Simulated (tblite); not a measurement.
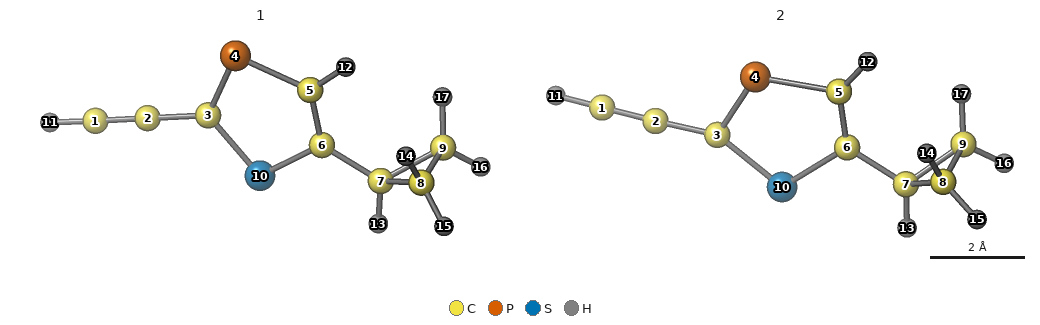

Two geometries of C₈H₇PS, drawn at one scale. One is the start of a relaxation, the other its converged end. The picture is a ball-and-stick view, seen at a tilt.

Theory: GFN2-xTB geometry optimisation, gas phase in tblite 0.8.0. 

> Which of the two is the end point?

Structure 1 is the relaxed one. Over 52 geometry steps the energy falls by 2.683 eV. The largest move after the best rigid fit is that of H11, 0.69 Å. Largest moves by element: H 0.69 Å, C 0.59 Å, P 0.55 Å, S 0.27 Å. Among the contacts that change: C6–S10 1.922 → 1.730 Å, P4–C5 1.875 → 1.760 Å, C3–P4 1.810 → 1.725 Å, C8–C9 1.540 → 1.491 Å. Bond angles that change, for instance: C2–C3–S10 148.3° → 118.2°, C3–P4–C5 117.8° → 92.9°, P4–C5–C6 98.0° → 119.0°.

Cost: the GFN2-xTB geometry optimisation behind this (17 atoms in its input) took 0.4 s of wall time on one thread of Arm Neoverse V2, with a peak memory of 0.18 GiB. The host was shared, so the time is rough.
